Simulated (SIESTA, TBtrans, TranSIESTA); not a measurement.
# Transport through 11 atomic layers of ZnS(001), S-terminated, between Pd(100) leads (relaxed at zero bias, lead layers held), part 4 of 4

Which level of theory is enough for the transmission of 11 atomic layers of ZnS(001), S-terminated, between Pd(100) leads (relaxed at zero bias, lead layers held)? The current runs along the third cell vector; the first and last atoms are layers of the leads.

SIESTA 5.4.2, TranSIESTA 5.4.2 and TBtrans 5.4.2; PBE, numerical atomic orbitals (DZP), PseudoDojo norm-conserving files converted to PSML; other levels are named step by step (the session's first sound run).

So far, conductance (G₀): step 6 (T(E) at 0 V) 0.00313; step 8 (case basis SZP, periodic cell) 3.6e-4; step 10 (LDA PseudoDojo norm-conserving, case functional LDA, periodic …) 0.00499.

In doubt: a PseudoDojo file used here is known to give poor structures and forces (steps 11, 12), which bears on pressures, cells, forces and phonons.

### 11. The junction at zero bias

This step: PBE, numerical atomic orbitals (DZP), PseudoDojo norm-conserving files converted to PSML; periodic run of the junction (SIESTA 5.4.2).

 The transverse mesh named in this case acts in the transmission step alone.

Input file DEV.fdf:

```
SystemLabel DEV
NumberOfAtoms 37
NumberOfSpecies 3
%block ChemicalSpeciesLabel
  1 46 Pd
  2 16 S
  3 30 Zn
%endblock ChemicalSpeciesLabel
LatticeConstant 1.0 Ang
%block LatticeVectors
  3.940000 0.000000 0.000000
  0.000000 3.940000 0.000000
  0.000000 0.000000 40.133425
%endblock LatticeVectors
AtomicCoordinatesFormat Ang
%block AtomicCoordinatesAndAtomicSpecies
  0.000000 0.000000 0.985000 1
  1.970000 1.970000 0.985000 1
  1.970000 0.000000 2.955000 1
  0.000000 1.970000 2.955000 1
  0.000000 0.000000 4.925000 1
  1.970000 1.970000 4.925000 1
  1.970000 0.000000 6.895000 1
  0.000000 1.970000 6.895000 1
  0.000000 0.000000 8.896941 1
  1.970000 1.970000 8.836496 1
  1.970000 0.000000 10.802006 1
  -0.000000 1.970000 10.951852 1
  -0.000000 -0.000000 12.381287 2
  1.970000 0.000000 13.760049 3
  1.970000 1.970000 15.085469 2
  0.000000 1.970000 16.419584 3
  -0.000000 0.000000 17.750244 2
  1.970000 0.000000 19.082770 3
  1.970000 1.970000 20.414741 2
  0.000000 1.970000 21.745934 3
  -0.000000 -0.000000 23.078818 2
  1.970000 -0.000000 24.404561 3
  1.970000 1.970000 25.782471 2
  1.970000 -0.000000 27.362887 1
  0.000000 1.970000 27.211932 1
  -0.000000 0.000000 29.329501 1
  1.970000 1.970000 29.268026 1
  1.970000 -0.000000 31.264208 1
  -0.000000 1.970000 31.271044 1
  0.000000 0.000000 33.238425 1
  1.970000 1.970000 33.238425 1
  1.970000 0.000000 35.208425 1
  0.000000 1.970000 35.208425 1
  0.000000 0.000000 37.178425 1
  1.970000 1.970000 37.178425 1
  1.970000 0.000000 39.148425 1
  0.000000 1.970000 39.148425 1
%endblock AtomicCoordinatesAndAtomicSpecies
XC.Functional GGA
XC.Authors PBE
PAO.BasisSize DZP
PAO.EnergyShift 0.01 Ry
PAO.SplitNorm 0.15
Mesh.Cutoff 300 Ry
ElectronicTemperature 300 K
Spin non-polarized
MaxSCFIterations 200
SCF.MustConverge true
SCF.DM.Tolerance 0.0001
SCF.H.Tolerance 0.001 eV
SCF.Mixer.Method Pulay
SCF.Mixer.Weight 0.05
SCF.Mixer.History 10
WriteMullikenPop 1
%block kgrid.MonkhorstPack
  8 0 0 0.0
  0 8 0 0.0
  0 0 2 0.0
%endblock kgrid.MonkhorstPack
%block TS.Elecs
  Left
  Right
%endblock TS.Elecs
%block TS.Elec.Left
  HS ELEC.TSHS
  DM-init bulk
  chemical-potential Left
  semi-inf-direction -A3
  electrode-position 1
  bulk true
  Eta 0.0001 eV
  Out-of-core false
  tbt.Out-of-core false
%endblock TS.Elec.Left
%block TS.Elec.Right
  HS ELEC.TSHS
  DM-init bulk
  chemical-potential Right
  semi-inf-direction +A3
  electrode-position end -1
  bulk true
  Eta 0.0001 eV
  Out-of-core false
  tbt.Out-of-core false
%endblock TS.Elec.Right
%block TS.ChemPots
  Left
  Right
%endblock TS.ChemPots
%block TS.ChemPot.Left
  mu V/2
  contour.eq
    begin
      C-Left
      T-Left
    end
%endblock TS.ChemPot.Left
%block TS.Contour.C-Left
  part circle
  from -150.0 eV + V/2 to -10 kT + V/2
  points 40
  method g-legendre
%endblock TS.Contour.C-Left
%block TS.Contour.T-Left
  part tail
  from prev to inf
  points 10
  method g-fermi
%endblock TS.Contour.T-Left
%block TS.ChemPot.Right
  mu -V/2
  contour.eq
    begin
      C-Right
      T-Right
    end
%endblock TS.ChemPot.Right
%block TS.Contour.C-Right
  part circle
  from -150.0 eV - V/2 to -10 kT - V/2
  points 40
  method g-legendre
%endblock TS.Contour.C-Right
%block TS.Contour.T-Right
  part tail
  from prev to inf
  points 10
  method g-fermi
%endblock TS.Contour.T-Right
TS.Elecs.Neglect.Principal true
TS.Contours.Eq.Pole 2.5 eV
%block TS.Contours.nEq
  neq
%endblock TS.Contours.nEq
%block TS.Contour.nEq.neq
  part line
  from -|V|/2 - 5 kT to |V|/2 + 5 kT
  delta 0.02 eV
  method mid-rule
%endblock TS.Contour.nEq.neq
Diag.ParallelOverK true
SaveElectrostaticPotential true
DM.UseSaveDM true
SolutionMethod diagon
TS.HS.Save true
```

Started as:

```
$ OMP_NUM_THREADS=1 mpirun -n 4 siesta DEV.fdf > dense.scf0.out
```

Log:

```text
[...]
initatomlists: Number of atoms, orbitals, and projectors:     37   667   666
siesta: k-grid: Number of k-points = 77
Attempting to read DM from file... Failed...
InitMesh: MESH = 48 x 48 x 432 = 995328
[...]
iscf     Eharris(eV)        E_KS(eV)     FreeEng(eV)     dDmax    Ef(eV) dHmax(eV)
[...]
scf:   45  -126069.548056  -126069.548055  -126069.682817  0.000068 -4.261905  0.001958
   scf:   46  -126069.548054  -126069.548054  -126069.682817  0.000042 -4.261949  0.001539
   scf:   47  -126069.548056  -126069.548055  -126069.682817  0.000017 -4.261967  0.001730
   scf:   48  -126069.548059  -126069.548057  -126069.682818  0.000021 -4.261941  0.000935
[...]
SCF Convergence by DM+H criterion
max |DM_out - DM_in|         :     0.0000213842
max |H_out - H_in|      (eV) :     0.0009347609
SCF cycle converged after 48 iterations
siesta:         Total = -126069.548057
siesta:         Fermi =      -4.261941
Job completed
```

Elapsed: 18 min, on 4 MPI ranks of Arm Neoverse V2, shared host; peak memory 1.6 GiB.

Counted from each run's Fermi level, the end layer's on-site energies lie 0.0059 eV from those of the bulk electrode, a small step on average.

### 12. Transmission at zero bias

This step: PBE, numerical atomic orbitals (DZP), PseudoDojo norm-conserving files converted to PSML; Hamiltonian of the periodic cell between leads' self-energies (TBtrans 5.4.2).

Input file TBT.fdf:

```
TS.Voltage 0 eV
TBT.HS DEV.TSHS
%block TBT.k
  28 0 0 0.0
  0 28 0 0.0
  0 0 1 0.0
%endblock TBT.k
%block TBT.Contour.line
  from -0.62 eV to 0.62 eV
  delta 0.04 eV
  method mid-rule
%endblock TBT.Contour.line
TBT.T.Bulk true
TBT.DOS.Gf true
TBT.T.Eig 0
TBT.Elecs.Eta 0.0001 eV
%include DEV.fdf
```

Started as:

```
$ OMP_NUM_THREADS=1 mpirun -n 4 tbtrans TBT.fdf > dense.tbt0.out
```

Log:

```text
[set-up: chosen lines alone; mixer, timer, moment and ruler lines and repeats of a warning are left out throughout]
                           *  WELCOME TO TBtrans  *
reinit: Reading from file TBT.fdf
reinit: System Label: DEV
tbt: Number of transport k-points = 394
tbt: Electronic temperature (reference)             =  300.0000 K
tbt: No applied bias
tbt:           >> Electrodes <<
tbt: >> Left
tbt:   Chemical shift                               =    0.000000 eV
tbt:   Electronic temperature                       =  300.000000 K
[...]
tbt:   Electronic temperature                       =  300.000000 K
tbt:   Electrode self-energy imaginary Eta          =  0.1000E-03 eV
ts:              >> TBtrans contour <<
 Left principal cell is perfect!
 Right principal cell is perfect!
Region (21): [A]-device
  [ 9 -- 29 ]
  [ 1 -- 8 ]
  [ 9 -- 14 ]
  [ 30 -- 37 ]
  [ 23 -- 29 ]
Region (5): [TRI] device region
tbt: [memory] sum of electrode and sparse: 13.650 MB
tbt: Estimated file size of DEV.TBT.nc: 31.236 MB
[...]
Currents (ensure entire Fermi function window):
Left -> Right, V [V] / I [A]:  0.00000     V /  0.00000     A
Left -> Right, V [V] / P [W]:  0.00000     V /  0.00000     W
```

It took 17 min on 4 MPI ranks; peak memory 0.24 GiB.

One spin. The transmission by energy, zero at the Fermi level:

```
energy (eV)  transmission
     -0.600       0.00104
     -0.520       0.00111
     -0.440       0.00120
     -0.400       0.00126
     -0.320       0.00141
     -0.240       0.00165
     -0.160       0.00216
     -0.120       0.00233
     -0.040       0.00282
      0.000       0.00320
      0.040       0.00664
      0.080       0.00767
      0.120       0.00338
      0.160       0.00288
      0.240       0.00239
      0.320       0.00451
      0.400       0.00404
      0.440       0.00213
      0.520       0.00222
      0.600       0.00266
```

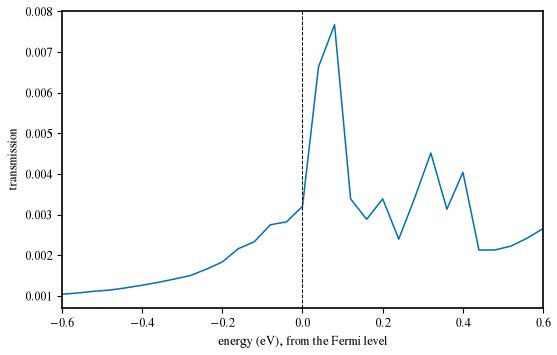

Transmission, plotted against energy.

The conductance is 0.00409 G0, 31 % over that of the case periodic cell. That is a thermal mean; T at the Fermi level itself gives 0.00320 G0. The layers next to the electrodes carry up to 4.6 times the density of states of their neighbours, as a mean over the energy window, which a clean join to the bulk electrodes would not give, so these densities of states aren't the junction's own. In two junctions of this kind that were run again with their own Hamiltonian in the electrode layers, the excess vanished and the conductance moved by 4 and 5 % (one of them with a smaller broadening too); single k-points can move more. Per area that is a resistance of 0.490 Ω µm².

### 13. The ladder of levels

This step: transmission of one junction over levels of basis, functional and code, with cost (SIESTA post-processed).

The levels are set side by side. They share one geometry, unless a row names other leads, so they differ by the settings that each row names.

Times from shared hosts; unsound rungs are left out. Ladder, by row:

```
                                 level  program  T at E_F, sum over listed spins  conductance (G0)  r.m.s. of T(E) from the first row  core-minutes, all zero-bias steps
                         periodic cell  TBtrans                         0.003305          0.003126                                  0                              87.46
              basis SZP, periodic cell  TBtrans                          3.86e-4           3.63e-4                           0.002412                              35.77
         functional LDA, periodic cell  TBtrans                         0.005917          0.004992                           0.001868                              80.51
periodic cell, transverse k mesh 28×28  TBtrans                         0.003199          0.004091                           0.001457                              144.9
```

1e-10 stands for smaller values and for energies where a level's lead has no channel. Table of transmission by energy, zero at the Fermi level:

```
energy (eV)  periodic cell  basis SZP, periodic cell  functional LDA, periodic cell  periodic cell, transverse k mesh …
     -0.600        0.00105                    1.9e-4                        0.00160                             0.00104
     -0.480        0.00110                    1.5e-4                        0.00175                             0.00114
     -0.400        0.00130                    2.0e-4                        0.00209                             0.00126
     -0.280        0.00154                    2.0e-4                        0.00252                             0.00150
     -0.160        0.00213                    3.8e-4                        0.00347                             0.00216
     -0.040        0.00314                    4.0e-4                        0.00445                             0.00282
      0.000        0.00330                    3.9e-4                        0.00592                             0.00320
      0.040        0.00330                    2.8e-4                        0.00465                             0.00664
      0.160        0.00366                    2.4e-4                        0.00488                             0.00288
      0.280        0.00386                    2.6e-4                        0.00567                             0.00342
      0.320        0.00918                   0.00202                        0.00286                             0.00451
      0.400        0.00231                    9.3e-5                        0.00317                             0.00404
      0.480        0.00216                    7.7e-5                        0.00371                             0.00213
      0.600        0.00269                    4.0e-5                        0.00551                             0.00266
```

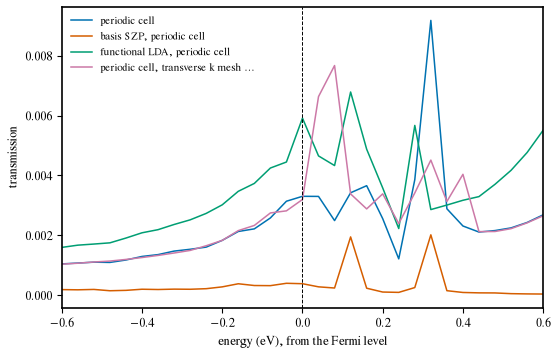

Transmission, plotted against energy.

### 14. Outcome

- conductance, periodic cell: 0.00313 G₀
- conductance, basis SZP, periodic cell: 3.6e-4 G₀
- conductance, functional LDA, periodic cell: 0.00499 G₀
- conductance, periodic cell, transverse k mesh 28×28: 0.00409 G₀
- largest force component left on a free atom in the relaxation shown, at its settings: 0.0561 eV/Å

**Reading.** The conductance is 0.00313 G0 by periodic cell and spans 3.6e-4 (basis SZP, periodic cell) to 0.00499 G0 (functional LDA, periodic cell) over the 4 levels of the ladder counted here; side tests aren't counted. So the choice decides the result. In the case periodic cell the junction passes 0.098 % of what the lead's channels allow, which is tunnelling. Among rungs that give a conductance the cost spans 36 to 145 core-minutes on shared hosts, where costs within about 30 % count as alike and the number of cycles enters too; no other level comes within 10 % of the conductance by periodic cell. In the case basis SZP, periodic cell T(E) doesn't run one way near the Fermi level; it lies from 2.4e-4 to 4.0e-4 within 0.08 eV. T(E) is not on one transverse mesh throughout (14×14 and 28×28), so differences between cases hold the meshes' errors too. The join to the bulk electrodes is poor in 3 of the transmission runs shown, as the density of states beside them shows, so differences of a few per cent between cases aren't significant. The barrier is strained to the lead's lattice, with one termination and registry; semilocal functionals give it too small a gap. Of the session's 16 records, 4 are not shown: repeated electrode runs and relaxations, cycles of the same form as earlier ones, some side tests of settings, or summaries that rest on unsound runs.

[Logs are printed without paths, hosts, clocks, repeated set-up lines and the standing remarks that a program may print on its own settings, such as how far it seeks lower states.]

[Hosts, paths, dates, database ids (printed as entryN), source tags and the programs' standing remarks are cut or masked in the printed files.]

[The hand estimate by Mott's formula is printed only where it lies within 25 % of the full integral.]
